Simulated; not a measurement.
## Two runs on In2P

System: In2P, charge +1.
Method of run A: RKS r2SCAN-D4/def2-TZVP.

The geometry: r2SCAN-D4/def2-TZVP start. Text and figures count atoms from 1; the logs count them from 0 in places.

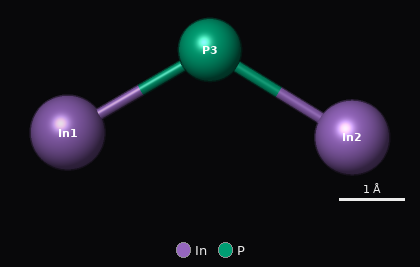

Figure 1. The input geometry (ball-and-stick view, seen at a tilt; atoms are numbered from 1 in the order of the input). Sticks mark near contacts. Bond lengths as drawn: In–P 2.57 Å.

## Input file, run A
```yaml
crystal:
  periodic: [false, false, false]
  atoms:
    - {symbol: In, position_ang: [-1.808839, 1.257027, -0.431725]}
    - {symbol: In, position_ang: [1.152114, -1.812462, 0.652703]}
    - {symbol: P, position_ang: [0.656725, 0.555424, -0.220978]}
basis:
  gaussian: {orbitals: def2-TZVP}
total_charge: 1
hamiltonian: {xc: r2scan, dispersion: d4}
scf: {lower_state_search: "off"}
output: {orbitals: {seedname: orbitals}}
relax: {f_tol: 0.02, max_steps: 100}
```

Launched with:
```bash
dft run in.yaml --threads 4 --pin off --events-out ev --progress --plain --max-ram 3916MiB
```

Hardware: 4 threads of Arm Neoverse V1, 23 GiB of memory available, shared host.

## Output, shortened to warnings, some set-up lines, iterations and results (run A)
```
[...]
mean field evaluation 1: about -19616.2464 eV, gradient 6.7e1 eV
mean field evaluation 2: about -19529.6491 eV, gradient 1.4e2 eV
mean field evaluation 4: about -19630.1421 eV, gradient 2.5e1 eV
mean field evaluation 8: about -19631.6304 eV, gradient 1.1e1 eV
mean field evaluation 16: about -19632.4061 eV, gradient 4.3e-4 eV
relax step   1: F+E_penalty+E_count = -19632.44307535 eV  Δ(F+E_penalty+E_count) = +0.000e0 eV  max|allowed force component| = 7.009e-1 eV/Å  Δτ_max = 0.0000 Å  (85 SCF …
mean field evaluation 32: about -19632.5716 eV, gradient 9.3e-2 eV
relax step   2: F+E_penalty+E_count = -19632.59541009 eV  Δ(F+E_penalty+E_count) = -1.523e-1 eV  max|allowed force component| = 4.305e-1 eV/Å  Δτ_max = 0.1081 Å  (45 SCF …
relax step   3: F+E_penalty+E_count = -19632.50577747 eV  Δ(F+E_penalty+E_count) = +8.963e-2 eV  max|allowed force component| = 1.127e0 eV/Å  Δτ_max = 0.1388 Å  (31 SCF …
relax step   4: F+E_penalty+E_count = -19632.62656278 eV  Δ(F+E_penalty+E_count) = -3.115e-2 eV  max|allowed force component| = 1.744e-2 eV/Å  Δτ_max = 0.0694 Å  (22 SCF …
mean field evaluation 64: about -19632.6011 eV, gradient 4.3e-4 eV
relax step   5: F+E_penalty+E_count = -19632.62757447 eV  Δ(F+E_penalty+E_count) = -1.012e-3 eV  max|allowed force component| = 1.159e-2 eV/Å  Δτ_max = 0.0315 Å  (23 SCF …
Total energy: -19632.62758754 eV, -721.4857563691 hartree
Atom 0 at    -1.699543     1.227619    -0.423015 Å, force     0.009518     0.001039    -0.000585 eV/Å
Atom 1 at     1.131953    -1.707669     0.614001 Å, force     0.002072     0.008750    -0.003309 eV/Å
Atom 2 at     0.567589     0.480038    -0.190986 Å, force    -0.011590    -0.009789     0.003895 eV/Å
Dipole moment:    -0.470241    -0.397718     0.158233 e Å
Checks for a lower state left out: stability, starts, cluster_reference, orbital_swaps, neighbouring_geometries, increment
```

The input of run B differs as follows (lines with − go, lines with + come):
```diff
-total_charge: 1
+magnetization: {spin_polarized: true, initial_magnetization: 3}
```

Predict how the results change.

The two differ by one electron: with each relaxed, adding it changes the energy by −6.74 eV. The HOMO goes from −9.93 to −3.98 eV. The LUMO goes from −10.00 to −4.25 eV. Where the LUMO lies below the HOMO, the two belong to different spins, or the levels aren't filled from the bottom. On the same kind of shared host run B took about 1.4 times as long.

## Output, shortened to warnings, some set-up lines, iterations and results (run B)
```
[...]
mean field evaluation 1: about -19634.8207 eV, gradient 2.2e1 eV
mean field evaluation 2: about -19603.1058 eV, gradient 6.2e1 eV
mean field evaluation 4: about -19638.2805 eV, gradient 4.4e0 eV
mean field evaluation 8: about -19638.4193 eV, gradient 8.6e-2 eV
mean field evaluation 16: about -19638.4166 eV, gradient 1.6e-4 eV
relax step   1: F+E_penalty+E_count = -19638.44452308 eV  Δ(F+E_penalty+E_count) = +0.000e0 eV  max|allowed force component| = 4.958e-1 eV/Å  Δτ_max = 0.0000 Å  (21 SCF …
mean field evaluation 32: about -19638.7158 eV, gradient 1.5e-6 eV
relax step   2: F+E_penalty+E_count = -19638.74397013 eV  Δ(F+E_penalty+E_count) = -2.994e-1 eV  max|allowed force component| = 5.596e-1 eV/Å  Δτ_max = 0.1950 Å  (30 SCF …
relax step   3: F+E_penalty+E_count = -19639.04879361 eV  Δ(F+E_penalty+E_count) = -3.048e-1 eV  max|allowed force component| = 5.473e-1 eV/Å  Δτ_max = 0.1965 Å  (27 SCF …
relax step   4: F+E_penalty+E_count = -19639.28695828 eV  Δ(F+E_penalty+E_count) = -2.382e-1 eV  max|allowed force component| = 3.979e-1 eV/Å  Δτ_max = 0.1938 Å  (30 SCF …
relax step   5: F+E_penalty+E_count = -19639.34335821 eV  Δ(F+E_penalty+E_count) = -5.640e-2 eV  max|allowed force component| = 3.008e-1 eV/Å  Δτ_max = 0.1948 Å  (28 SCF …
mean field evaluation 64: about -19639.3476 eV, gradient 9.6e-2 eV
relax step   6: F+E_penalty+E_count = -19639.36893208 eV  Δ(F+E_penalty+E_count) = -2.557e-2 eV  max|allowed force component| = 1.305e-2 eV/Å  Δτ_max = 0.0640 Å  (22 SCF …
Total energy: -19639.36895821 eV, -721.7334971717 hartree
Atom 0 at    -1.514644     0.647392    -0.210246 Å, force    -0.012024     0.000186     0.000180 eV/Å
Atom 1 at     0.534233    -1.476592     0.540142 Å, force    -0.001022    -0.011219     0.004209 eV/Å
Atom 2 at     0.980411     0.829189    -0.329896 Å, force     0.013046     0.011033    -0.004389 eV/Å
Dipole moment:    -0.284263    -0.240418     0.095651 e Å
Checks for a lower state left out: stability, starts, cluster_reference, orbital_swaps, neighbouring_geometries, increment
```

## The two runs side by side

```csv
quantity,run A,run B
outcome,converged,converged
total energy (hartree),−721.485756,−721.733497
HOMO (eV),−9.93,−3.98
LUMO (eV),−10.00,−4.25
largest force (eV/Å),0.016,0.018
basis functions,137,137
dipole moment (D),–,1.85
⟨S²⟩,–,3.769
wall time (shared host),10 s,15 s
```
